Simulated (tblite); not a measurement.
Geometry relaxation, with input and output: C₂H₉ClF₂O₄Si₄ (part 1 of 2)

C₂H₉ClF₂O₄Si₄, computed with GFN2-xTB geometry optimisation, gas phase (tblite 0.8.0).

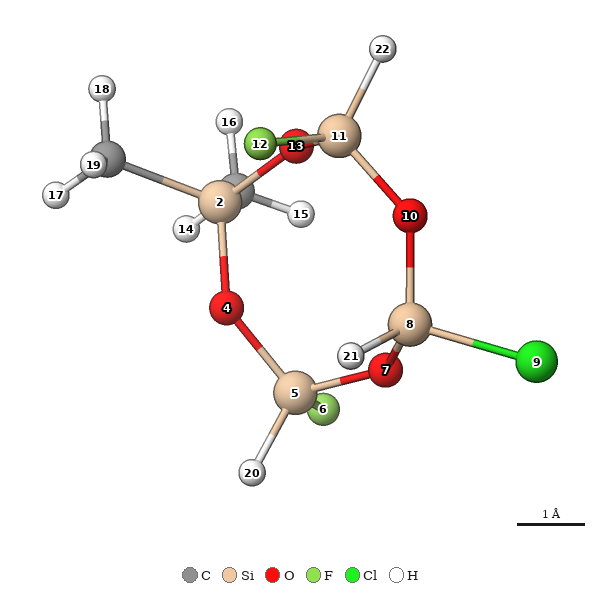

Figure 1. The starting structure (ball-and-stick view, seen at a tilt; atoms are numbered from 1 in the order of the input). Bond lengths as drawn: Cl–Si 2.04 Å, C–H 1.08 to 1.10 Å, C–Si 1.87 to 1.88 Å, F–Si 1.60 Å, H–Si 1.48 Å and O–Si 1.64 to 1.67 Å.

## Input
```
{"job": {"xc": "GFN2-xTB", "basis": "xTB", "kind": "relax"}, "charge": 0, "multiplicity": 1}
C     -1.784700    -1.992000    -0.827600
Si    -1.164200    -0.397700    -0.059000
C     -2.563000     0.341700     0.943000
O      0.126100    -0.702700     0.949900
Si     1.643300    -1.360800     0.928700
F      1.533500    -2.855700     0.362000
O      2.626200    -0.488200    -0.077800
Si     2.934600     1.095500    -0.395000
Cl     4.717600     1.142100    -1.388900
O      1.807700     1.729700    -1.416200
Si     0.195000     2.046900    -1.415100
F     -0.125200     2.999300    -0.166700
O     -0.674100     0.656200    -1.226200
H     -2.099300    -2.700700    -0.057800
H     -1.018500    -2.451400    -1.432600
H     -2.656100    -1.783800    -1.458900
H     -2.906500    -0.345500     1.719100
H     -3.423100     0.564600     0.288200
H     -2.255400     1.276800     1.429600
H      2.213900    -1.374700     2.295200
H      3.054700     1.889300     0.849000
H     -0.192900     2.730700    -2.667300
```

The first line tells a small driver script what to run in tblite; the rest is the geometry in Å.

Launch command:
```bash
OMP_NUM_THREADS=1 python <driver script> task.json out
```

## The program's output
```
step      E/eV     max force
  0   -1270.50310    1.258
  1   -1270.63622    0.789
  2   -1270.72856    0.629
  3   -1270.76403    0.444
  4   -1270.78434    0.243
  5   -1270.79340    0.239
  6   -1270.80971    0.315
  7   -1270.82507    0.306
  8   -1270.83807    0.209
  9   -1270.84591    0.170
 10   -1270.85225    0.162
 11   -1270.85831    0.156
 12   -1270.86430    0.145
 13   -1270.86925    0.149
 14   -1270.87336    0.144
 15   -1270.87733    0.155
 16   -1270.88155    0.148
 17   -1270.88595    0.156
 18   -1270.89016    0.143
 19   -1270.89363    0.144
 20   -1270.89654    0.135
 21   -1270.89958    0.112
 22   -1270.90338    0.139
 23   -1270.90836    0.166
 24   -1270.91426    0.196
 25   -1270.91952    0.144
 26   -1270.92306    0.115
 27   -1270.92559    0.105
 28   -1270.92792    0.107
 29   -1270.93024    0.116
 30   -1270.93217    0.120
 31   -1270.93352    0.101
 32   -1270.93462    0.078
 33   -1270.93609    0.087
 34   -1270.93846    0.117
 35   -1270.94168    0.134
 36   -1270.94474    0.105
 37   -1270.94685    0.100
 38   -1270.94844    0.097
 39   -1270.95027    0.130
 40   -1270.95267    0.139
 41   -1270.95489    0.108
 42   -1270.95609    0.072
 43   -1270.95643    0.072
 44   -1270.95699    0.062
 45   -1270.95745    0.057
 46   -1270.95839    0.048
 47   -1270.95910    0.053
 48   -1270.95985    0.048
 49   -1270.96048    0.054
 50   -1270.96116    0.054
 51   -1270.96190    0.062
 52   -1270.96272    0.069
 53   -1270.96355    0.060
 54   -1270.96441    0.066
 55   -1270.96541    0.076
 56   -1270.96648    0.087
 57   -1270.96786    0.099
 58   -1270.96936    0.081
 59   -1270.97085    0.087
 60   -1270.97165    0.084
 61   -1270.97301    0.099
 62   -1270.97411    0.072
 63   -1270.97468    0.058
 64   -1270.97510    0.054
 65   -1270.97549    0.046
 66   -1270.97610    0.035
 67   -1270.97610    0.035
 68   -1270.97621    0.029
 69   -1270.97641    0.029
 70   -1270.97651    0.033
 71   -1270.97678    0.033
 72   -1270.97695    0.033
 73   -1270.97708    0.029
 74   -1270.97716    0.021
 75   -1270.97724    0.023
 76   -1270.97733    0.020
 77   -1270.97741    0.020
 78   -1270.97747    0.019
 79   -1270.97751    0.017
 80   -1270.97754    0.013
 81   -1270.97757    0.011
 82   -1270.97759    0.012
 83   -1270.97761    0.015
 84   -1270.97763    0.014
 85   -1270.97765    0.014
 86   -1270.97767    0.010
 87   -1270.97769    0.010
 88   -1270.97770    0.010
 89   -1270.97772    0.009
 90   -1270.97773    0.008
 91   -1270.97774    0.009
 92   -1270.97776    0.007
 93   -1270.97777    0.006
 94   -1270.97777    0.007
 95   -1270.97778    0.008
 96   -1270.97779    0.008
 97   -1270.97780    0.006
 98   -1270.97781    0.006
 99   -1270.97782    0.007
100   -1270.97782    0.007
101   -1270.97783    0.006
102   -1270.97784    0.007
103   -1270.97784    0.007
104   -1270.97785    0.007
105   -1270.97786    0.007
106   -1270.97787    0.008
107   -1270.97788    0.009
108   -1270.97790    0.011
109   -1270.97791    0.008
110   -1270.97792    0.006
111   -1270.97792    0.005
112   -1270.97793    0.007
113   -1270.97794    0.009
114   -1270.97795    0.007
115   -1270.97795    0.007
116   -1270.97796    0.006
117   -1270.97796    0.004
118   -1270.97797    0.005
119   -1270.97797    0.005
120   -1270.97797    0.006
121   -1270.97798    0.006
122   -1270.97798    0.007
123   -1270.97799    0.007
124   -1270.97800    0.006
125   -1270.97801    0.006
126   -1270.97801    0.006
127   -1270.97802    0.010
128   -1270.97803    0.011
129   -1270.97805    0.008
130   -1270.97806    0.009
131   -1270.97808    0.009
132   -1270.97809    0.010
133   -1270.97810    0.012
134   -1270.97812    0.011
135   -1270.97813    0.006
136   -1270.97814    0.005
137   -1270.97814    0.006
138   -1270.97815    0.009
139   -1270.97816    0.009
140   -1270.97816    0.004
141   -1270.97817    0.003
```

## Trajectory as extended XYZ (Å, eV, eV/Å), 12 frames, from step=0 to step=141
```
22
Properties=species:S:1:pos:R:3:forces:R:3 step=0 energy=-1270.50310
C    -1.7847   -1.9920   -0.8276   -0.3890  -0.0760  -0.2400
Si   -1.1642   -0.3977   -0.0590    0.6380  -0.0140   0.2540
C    -2.5630    0.3417    0.9430   -0.4440   0.5620   0.3210
O     0.1261   -0.7027    0.9499    0.9670  -0.5410  -0.3090
Si    1.6433   -1.3608    0.9287   -0.5580   1.0380   0.0400
F     1.5335   -2.8557    0.3620    0.1310   0.3870  -0.0270
O     2.6262   -0.4882   -0.0778   -0.5020   0.2330   0.5360
Si    2.9346    1.0955   -0.3950    0.3370  -0.1450  -0.4410
Cl    4.7176    1.1421   -1.3889   -0.9660  -0.0780   0.4080
O     1.8077    1.7297   -1.4162   -0.3110  -0.1060   0.7010
Si    0.1950    2.0469   -1.4151   -0.1640  -1.0420  -0.5170
F    -0.1252    2.9993   -0.1667    0.1040  -0.0630  -0.0450
O    -0.6741    0.6562   -1.2262    0.6590   1.0710   0.0080
H    -2.0993   -2.7007   -0.0578    0.1480   0.1650  -0.2000
H    -1.0185   -2.4514   -1.4326    0.0340  -0.2380  -0.1450
H    -2.6561   -1.7838   -1.4589    0.2840  -0.1870   0.1120
H    -2.9065   -0.3455    1.7191    0.0610   0.1980  -0.1620
H    -3.4231    0.5646    0.2882    0.4620  -0.0750   0.3790
H    -2.2554    1.2768    1.4296   -0.2280  -0.2880  -0.1330
H     2.2139   -1.3747    2.2952   -0.4020   0.0240  -0.7390
H     3.0547    1.8893    0.8490   -0.1610  -0.3380  -0.4890
H    -0.1929    2.7307   -2.6673    0.3020  -0.4890   0.6870
22
Properties=species:S:1:pos:R:3:forces:R:3 step=12 energy=-1270.86430
C    -1.7639   -2.0015   -0.8836    0.0490   0.0850   0.0500
Si   -1.1644   -0.4092   -0.0390   -0.1030  -0.0420  -0.0670
C    -2.5471    0.3810    0.9917    0.0900  -0.0540  -0.0500
O     0.1091   -0.7322    0.9478   -0.0650  -0.0100  -0.0660
Si    1.6109   -1.2898    0.9188   -0.0290  -0.0020  -0.0450
F     1.6174   -2.7429    0.2607   -0.0040  -0.0420  -0.0410
O     2.5986   -0.4446   -0.0311    0.0320   0.0880   0.0400
Si    2.9392    1.0958   -0.3893   -0.0450   0.0610   0.0900
Cl    4.5985    1.0767   -1.4493    0.0080  -0.0130  -0.0350
O     1.7874    1.7090   -1.3427    0.0200   0.0160   0.0580
Si    0.2005    1.9881   -1.3793    0.0250  -0.0640   0.0080
F    -0.0909    2.9926   -0.1626   -0.0180  -0.0390  -0.0220
O    -0.6757    0.6627   -1.1892   -0.0160  -0.0240   0.1370
H    -2.0592   -2.6909   -0.0952   -0.0190  -0.0370  -0.1390
H    -1.0069   -2.4986   -1.4877   -0.0250   0.1070   0.0760
H    -2.6312   -1.8191   -1.5144    0.0810  -0.0370   0.0560
H    -2.8973   -0.3010    1.7601   -0.0260   0.0440  -0.0070
H    -3.3779    0.5919    0.3243   -0.0340   0.0210   0.0970
H    -2.2672    1.3136    1.4727    0.0660  -0.0320  -0.0380
H     2.1043   -1.3201    2.2652   -0.0150  -0.0030   0.1150
H     3.0074    1.8719    0.8406    0.0550  -0.0470  -0.1080
H    -0.1019    2.5862   -2.6429   -0.0270   0.0250  -0.1080
22
Properties=species:S:1:pos:R:3:forces:R:3 step=25 energy=-1270.91952
C    -1.7586   -2.0170   -0.9426    0.0280   0.0080  -0.0220
Si   -1.2440   -0.4465   -0.0317    0.0660   0.0650   0.0650
C    -2.5443    0.4008    1.0532    0.0200   0.0350   0.0110
O     0.0409   -0.8111    0.9253    0.0550   0.0450  -0.0350
Si    1.5717   -1.2835    0.9365   -0.0250  -0.0620   0.1040
F     1.6665   -2.6979    0.1954    0.0110   0.0510   0.0080
O     2.6108   -0.3596    0.1230   -0.1240  -0.0500   0.0530
Si    2.9642    1.1378   -0.3680    0.0270  -0.0790  -0.0210
Cl    4.5398    1.0111   -1.5398    0.0900  -0.0300  -0.0770
O     1.7787    1.7264   -1.2899   -0.0880  -0.0270   0.0600
Si    0.1853    1.9410   -1.3825   -0.0830   0.0650  -0.0740
F    -0.1556    3.0065   -0.2311   -0.0180  -0.0490  -0.0200
O    -0.7108    0.6366   -1.1515    0.0330   0.0320   0.0480
H    -2.0452   -2.7869   -0.2325   -0.0480   0.0290  -0.0320
H    -0.9193   -2.4035   -1.5121   -0.0010  -0.0480  -0.0780
H    -2.5862   -1.8508   -1.6231   -0.0100  -0.0390  -0.0030
H    -2.8887   -0.2312    1.8670    0.0260   0.0140  -0.0690
H    -3.4087    0.6827    0.4571    0.0430  -0.0490   0.0430
H    -2.1418    1.3128    1.4868   -0.0100  -0.0010   0.0200
H     1.9559   -1.3609    2.3228    0.0170  -0.0240  -0.0330
H     3.1619    1.9523    0.8070    0.0040   0.1230   0.0750
H    -0.0829    2.4603   -2.6939   -0.0150  -0.0060  -0.0200
22
Properties=species:S:1:pos:R:3:forces:R:3 step=38 energy=-1270.94844
C    -1.7414   -2.0001   -1.0102    0.0050  -0.0050   0.0050
Si   -1.2423   -0.4540   -0.0347   -0.0240  -0.0320  -0.0060
C    -2.4964    0.4046    1.0925   -0.0160   0.0090   0.0120
O     0.0228   -0.8362    0.9405    0.0220   0.0180  -0.0270
Si    1.5508   -1.3003    1.0142    0.0350   0.0210  -0.0330
F     1.7056   -2.6533    0.1781    0.0020  -0.0560  -0.0070
O     2.5948   -0.2947    0.3125   -0.0170   0.0950  -0.0020
Si    2.9544    1.1380   -0.3381    0.0520   0.0730  -0.0090
Cl    4.4521    0.8775   -1.6015   -0.0370  -0.0460  -0.0040
O     1.7268    1.7317   -1.2033   -0.0030  -0.0550   0.0050
Si    0.1456    1.9443   -1.4132   -0.0020  -0.0040   0.0280
F    -0.2692    3.0382   -0.3170   -0.0060   0.0630  -0.0240
O    -0.7476    0.6470   -1.1467    0.0600  -0.0580  -0.0250
H    -2.0484   -2.7952   -0.3372   -0.0370   0.0350  -0.0010
H    -0.8992   -2.3799   -1.5842    0.0000   0.0350   0.0000
H    -2.5560   -1.8132   -1.7033    0.0100   0.0130   0.0410
H    -2.8151   -0.2302    1.9119   -0.0270  -0.0140  -0.0010
H    -3.3772    0.7064    0.5357   -0.0250  -0.0530  -0.0090
H    -2.0678    1.3079    1.5187    0.0290  -0.0060   0.0160
H     1.9113   -1.4680    2.3948   -0.0130  -0.0150   0.0320
H     3.2661    2.0698    0.7290   -0.0280  -0.0410   0.0100
H    -0.0801    2.3793   -2.7627    0.0180   0.0220  -0.0020
22
Properties=species:S:1:pos:R:3:forces:R:3 step=51 energy=-1270.96190
C    -1.7500   -1.9766   -1.0423    0.0020  -0.0070  -0.0030
Si   -1.2339   -0.4642   -0.0308    0.0040   0.0380  -0.0140
C    -2.4730    0.3798    1.1235   -0.0020  -0.0050  -0.0130
O     0.0332   -0.8551    0.9328   -0.0150  -0.0430  -0.0070
Si    1.5639   -1.2973    1.0517    0.0070  -0.0290   0.0060
F     1.7841   -2.6087    0.1606    0.0100   0.0430  -0.0110
O     2.5878   -0.1930    0.4890    0.0070   0.0010  -0.0070
Si    2.9537    1.1592   -0.3129   -0.0180   0.0050  -0.0430
Cl    4.3326    0.7119   -1.6560    0.0250   0.0010   0.0080
O     1.7039    1.7496   -1.1458   -0.0260   0.0070   0.0000
Si    0.1338    1.9421   -1.4376   -0.0030   0.0240  -0.0120
F    -0.3483    3.0970   -0.4350    0.0120  -0.0080   0.0080
O    -0.7315    0.6307   -1.1477    0.0000   0.0220   0.0120
H    -2.0843   -2.7873   -0.4047   -0.0230  -0.0010   0.0380
H    -0.9059   -2.3451   -1.6186    0.0120  -0.0180  -0.0230
H    -2.5502   -1.7474   -1.7374   -0.0240   0.0090  -0.0050
H    -2.7759   -0.2634    1.9435   -0.0050   0.0040  -0.0210
H    -3.3644    0.6785    0.5823   -0.0250  -0.0140   0.0100
H    -2.0334    1.2790    1.5476   -0.0180  -0.0030   0.0160
H     1.8660   -1.5515    2.4330    0.0080   0.0050   0.0230
H     3.3289    2.1350    0.6865    0.0460   0.0190   0.0100
H    -0.0475    2.3462   -2.8062    0.0260  -0.0490   0.0280
```

Cost: the GFN2-xTB geometry optimisation behind this (22 atoms in its input) took 2.7 s (wall time) on one thread of Intel Xeon 6975P-C. The host was shared, so the time is rough.
